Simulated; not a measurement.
LuBi: single-point calculation

- system: LuBi (P6₃/mmc, 4 atoms in the cell)
- method: independent-particle optics of PBE with spin-orbit coupling bands, plane waves, PAW

The structure was built on a prototype by a generator. The run did not end well. The geometry comes from this level: r2SCAN. Figures and captions count atoms from 1; the log counts them from 0 in places.

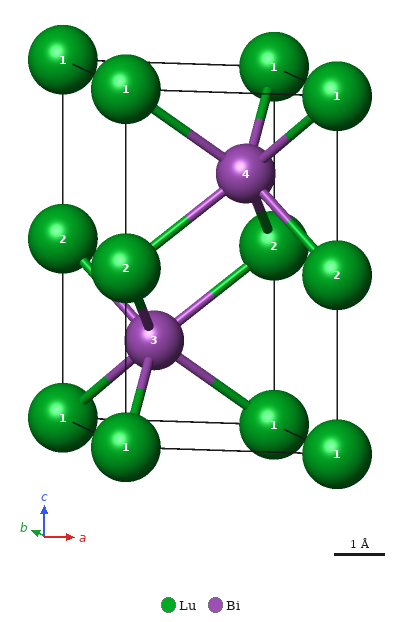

Figure 1. The input geometry (ball-and-stick view of the cell of the calculation, seen slightly off an axis; atoms are numbered from 1 in the order of the input). An atom can appear more than once, as a periodic image.

The input
```yaml
crystal:
  lattice:
    - [4.3901144943, 0.0, 0.0]
    - [-2.1950572471, 3.8019506776, 0.0]
    - [0.0, 0.0, 7.3231562485]
  atoms:
    - { symbol: Lu, position: [0.0, 0.0, 0.0] }
    - { symbol: Lu, position: [0.0, 0.0, 0.5] }
    - { symbol: Bi, position: [0.3333333333, 0.6666666667, 0.25] }
    - { symbol: Bi, position: [0.6666666667, 0.3333333333, 0.75] }
kpoints:
  mp_grid: { grid: [6, 6, 2] }
hamiltonian:
  xc: pbe
scf:
  occupations: { method: fermi_dirac, width: 0.02 }
  n_extra_bands: 32
magnetization:
  noncollinear: true
  spin_orbit: true
output:
  optics: { e_range: [0, 12], de: 0.05, sigma: 0.1, bands: scf }
  write_density: true
  write_potential: true
  elf: true
  volumetric_format: npy
```

Machine: 4 threads of Arm Neoverse V1, 24 GiB of memory available, shared host.

Launched with:
```bash
dft run input.yaml --threads 4 --pin off --max-ram 3686MiB --backend cpu --events-out ev --progress --plain --runs-dir out
```

Output
```
scf.n_extra_bands = 32 over 80 filled bands (N_el = 80.0): the run solves 112 bands
Engine: dft, aarch64-unknown-linux-gnu
Pseudopotentials: kind: paw_fr
Pseudopotential: Lu, paw_fr, valence charge 25, recommended cutoff 420 eV (normal), Lu.paw#standard-fr
Pseudopotential: Bi, paw_fr, valence charge 15, recommended cutoff 420 eV (normal), Bi.paw#standard-fr
Functional definition: PBE
  parameter kappa = 0.804
  parameter beta = 0.06672455060314922
  exchange = pbe_x(kappa = kappa, mu = beta*pi^2/3)
  correlation = pbe_c(beta = beta)
non-collinear run that drives no moment, with spin-orbit: no starting moment large enough to seed its density (crystal.atoms[].spin), no starting occupations that ask for one, no magnetisation constraint and no magnetic field, so the semilocal B_xc is pinned to zero
Crystal: 4 atoms, lattice volume = 122.231 Å³
Basis set: ecut = 420 eV, 2419 PW (Γ)
Bands: 112, of which v1, the nominal top of the filled ones, is band 80 counted from 1 (79 counted from 0)
Symmetry: 24 space group operations + 24 with time reversal
Magnetic group: BNS 194.264 (UNI 1494), of the structure as read, at distance tolerance 5.0e-5 Å
k-points: 14 of 72
Projection manifold: j_resolved (fully-relativistic pseudo-atomic orbitals)
Non-local potential: Lu, projectors of the file, l = 0: 3, l = 1: 4, l = 2: 4, l = 3: 6
Non-local potential: Bi, projectors of the file, l = 0: 2, l = 1: 4, l = 2: 4, l = 3: 4
PAW form: soft (Blöchl's): semilocal exchange-correlation on the pseudo side does not see the compensation charge
PAW one-centre angular grid: Lu, 590 points (default); XC on 64 Gauss nodes
PAW one-centre angular grid: Bi, 590 points (default); XC on 96 Gauss nodes
Initial density: superposition of atomic densities (chi_scale 0.1, normalization cell, long waves kept (reshape's long-wave potential 0.00 eV rms))
Initial wavefunctions: pseudopotential atomic-orbital guess
Functional: x = pbe(κ = 0.804, μ = 0.2195149727645171), c = pbe(β = 0.06672455060314922)
SCF iter   1: F=—  HF=-54379.960423 eV  |F-HF|=—  |Δ(HF+E_count)|=         —  Δρ=4.70e-2  dr2=3.96e0  dr2_m=0.00e0 (ungated)  ethr=3.10e-3  |M|=0.00e0 ∫|m|=0.00e0 μB  |m|>n=0.0e0 m-floor=0.0e0 τ_xc=0.0e0  β_m=0.30  ⟨swp⟩=6.4  Hψ=4267  notcnv=0  defer=110
preconditioner: auto → Resta (q_TF=auto, 2.542 Å⁻¹)  ε∞=3.9  [insulator: Δε(μ)=0.284 eV  Ē_g=16.728 eV  σ=0.020 eV  W_gap=0.68  n_scr=34 (ndim 8)  ℏωp=28.5 eV  f_vac=0.000  D(μ)=1.93/eV (n_scr^D=8)  ε∞_Penn≈3.9]
spin=Noncollinear: Resta preconditioning applied to the charge; magnetization (m_x, m_y, m_z) channels mix plain (no charge-response kernel on spin).
SCF iter   2: F=—  HF=-54379.079712 eV  |F-HF|=—  |Δ(HF+E_count)|=   8.81e-1  Δρ=2.73e-2  dr2=1.23e0  dr2_m=0.00e0 (ungated)  ethr=3.10e-3  |M|=0.00e0 ∫|m|=0.00e0 μB  |m|>n=0.0e0 m-floor=0.0e0 τ_xc=0.0e0  β_m=0.45  ⟨swp⟩=3.2  Hψ=1415  notcnv=0  defer=366
SCF iter   3: F=—  HF=-54378.732347 eV  |F-HF|=—  |Δ(HF+E_count)|=   3.47e-1  Δρ=1.14e-2  dr2=1.54e-1  dr2_m=0.00e0 (ungated)  ethr=1.54e-3  |M|=0.00e0 ∫|m|=0.00e0 μB  |m|>n=0.0e0 m-floor=0.0e0 τ_xc=0.0e0  β_m=0.42  ⟨swp⟩=2.6  Hψ=1350  notcnv=0  defer=362
SCF iter   4: F=—  HF=-54378.711719 eV  |F-HF|=—  |Δ(HF+E_count)|=   2.06e-2  Δρ=5.06e-3  dr2=2.52e-2  dr2_m=0.00e0 (ungated)  ethr=1.92e-4  |M|=0.00e0 ∫|m|=0.00e0 μB  |m|>n=0.0e0 m-floor=0.0e0 τ_xc=0.0e0  β_m=0.71  ⟨swp⟩=3.9  Hψ=1478  notcnv=0  defer=362
SCF iter   5: F=—  HF=-54378.727942 eV  |F-HF|=—  |Δ(HF+E_count)|=   1.62e-2  Δρ=2.02e-3  dr2=4.09e-3  dr2_m=0.00e0 (ungated)  ethr=3.14e-5  |M|=0.00e0 ∫|m|=0.00e0 μB  |m|>n=0.0e0 m-floor=0.0e0 τ_xc=0.0e0  β_m=0.69  ⟨swp⟩=2.7  Hψ=1611  notcnv=0  defer=362
SCF iter   6: F=—  HF=-54378.726206 eV  |F-HF|=—  |Δ(HF+E_count)|=   1.74e-3  Δρ=6.27e-4  dr2=4.46e-4  dr2_m=0.00e0 (ungated)  ethr=5.11e-6  |M|=0.00e0 ∫|m|=0.00e0 μB  |m|>n=0.0e0 m-floor=0.0e0 τ_xc=0.0e0  β_m=0.83  ⟨swp⟩=2.1  Hψ=1161  notcnv=0  defer=362
SCF iter   7: F=—  HF=-54378.726257 eV  |F-HF|=—  |Δ(HF+E_count)|=   5.07e-5  Δρ=1.93e-4  dr2=3.88e-5  dr2_m=0.00e0 (ungated)  ethr=5.57e-7  |M|=0.00e0 ∫|m|=0.00e0 μB  |m|>n=0.0e0 m-floor=0.0e0 τ_xc=0.0e0  β_m=0.91  ⟨swp⟩=2.0  Hψ=1138  notcnv=0  defer=362
SCF iter   8: F=—  HF=-54378.726255 eV  |F-HF|=—  |Δ(HF+E_count)|=   2.40e-6  Δρ=3.42e-5  dr2=1.54e-6  dr2_m=0.00e0 (ungated)  ethr=4.86e-8  |M|=0.00e0 ∫|m|=0.00e0 μB  |m|>n=0.0e0 m-floor=0.0e0 τ_xc=0.0e0  β_m=0.96  ⟨swp⟩=3.5  Hψ=1481  notcnv=0  defer=362
SCF iter   9: F=—  HF=-54378.726319 eV  |F-HF|=—  |Δ(HF+E_count)|=   6.41e-5  Δρ=1.30e-5  dr2=1.31e-7  dr2_m=0.00e0 (ungated)  ethr=1.93e-9  |M|=0.00e0 ∫|m|=0.00e0 μB  |m|>n=0.0e0 m-floor=0.0e0 τ_xc=0.0e0  β_m=0.98  ⟨swp⟩=3.1  Hψ=1493  notcnv=0  defer=362
SCF iter  10: F=—  HF=-54378.726319 eV  |F-HF|=—  |Δ(HF+E_count)|=   5.35e-8  Δρ=7.73e-6  dr2=5.01e-8  dr2_m=0.00e0 (ungated)  ethr=1.64e-10  |M|=0.00e0 ∫|m|=0.00e0 μB  |m|>n=0.0e0 m-floor=0.0e0 τ_xc=0.0e0  β_m=0.94  ⟨swp⟩=2.1  Hψ=1150  notcnv=0  defer=362
SCF iter  11: F=—  HF=-54378.726319 eV  |F-HF|=—  |Δ(HF+E_count)|=   2.23e-8  Δρ=1.09e-6  dr2=1.09e-9  dr2_m=0.00e0 (ungated)  ethr=6.27e-11  |M|=0.00e0 ∫|m|=0.00e0 μB  |m|>n=0.0e0 m-floor=0.0e0 τ_xc=0.0e0  β_m=0.95  ⟨swp⟩=2.0  Hψ=1057  notcnv=0  defer=362
SCF iter  12: F=—  HF=-54378.726319 eV  |F-HF|=—  |Δ(HF+E_count)|=  4.95e-10  Δρ=1.18e-7  dr2=1.76e-11  dr2_m=0.00e0 (ungated)  ethr=1.36e-12  |M|=0.00e0 ∫|m|=0.00e0 μB  |m|>n=0.0e0 m-floor=0.0e0 τ_xc=0.0e0  β_m=0.97  ⟨swp⟩=2.9  Hψ=1352  notcnv=0  defer=362
SCF iter  13: F=-54378.726319 eV  HF=-54378.726319 eV  |F-HF|=1.46e-11  |Δ(HF+E_count)|=  7.28e-12  Δρ=2.77e-8  dr2=9.26e-13  dr2_m=0.00e0 (ungated)  ethr=1.00e-12  |M|=0.00e0 ∫|m|=0.00e0 μB  |m|>n=0.0e0 m-floor=0.0e0 τ_xc=0.0e0  ⟨swp⟩=14.0  Hψ=5504  notcnv=0
SCF 1 converged in 13 iterations: F = -54378.726319 eV  dr2 = 9.26e-13
  greatest PAW one-centre occupation: 0.998 electrons in one spin orbital (limit 2), on the Lu atom at site 1 (counted from 0), in its partial waves of l = 0
```

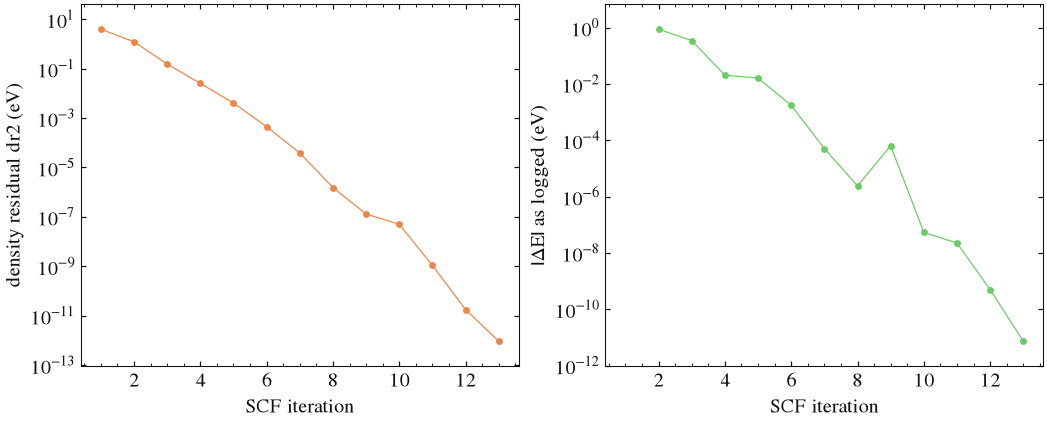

Figure 2. Convergence of the self-consistent field: density residual dr2 and size of the energy change against the SCF iteration. The run ended after 13 iterations.

```
Optics k sum: 0 of 14 k-points
Optics k sum: 1 of 14 k-points
Optics k sum: 2 of 14 k-points
Optics k sum: 3 of 14 k-points
Optics k sum: 4 of 14 k-points
Optics k sum: 5 of 14 k-points
Optics k sum: 6 of 14 k-points
Optics k sum: 7 of 14 k-points
Optics k sum: 8 of 14 k-points
Optics k sum: 9 of 14 k-points
Optics k sum: 10 of 14 k-points
Optics k sum: 11 of 14 k-points
Optics k sum: 12 of 14 k-points
Optics k sum: 13 of 14 k-points
Optics k sum: 14 of 14 k-points
Optics k sum: 0 of 14 k-points
Optics k sum: 1 of 14 k-points
Optics k sum: 2 of 14 k-points
Optics k sum: 3 of 14 k-points
Optics k sum: 4 of 14 k-points
Optics k sum: 5 of 14 k-points
Optics k sum: 6 of 14 k-points
Optics k sum: 7 of 14 k-points
Optics k sum: 8 of 14 k-points
Optics k sum: 9 of 14 k-points
Optics k sum: 10 of 14 k-points
Optics k sum: 11 of 14 k-points
Optics k sum: 12 of 14 k-points
Optics k sum: 13 of 14 k-points
Optics k sum: 14 of 14 k-points
Optics k sum: 0 of 14 k-points
Optics k sum: 1 of 14 k-points
Optics k sum: 2 of 14 k-points
Optics k sum: 3 of 14 k-points
Optics k sum: 4 of 14 k-points
Optics k sum: 5 of 14 k-points
Optics k sum: 6 of 14 k-points
Optics k sum: 7 of 14 k-points
Optics k sum: 8 of 14 k-points
```

What the run reported

| quantity | value |
| --- | --- |
| outcome | stopped at the time limit |
| space group (tolerance 0.01 Å) | P6₃/mmc (194) |
| wall time | 10 min (CPU time 29 min) |
| peak memory | 1.3 GiB |

The run was cut off by its time limit, so the output is incomplete.
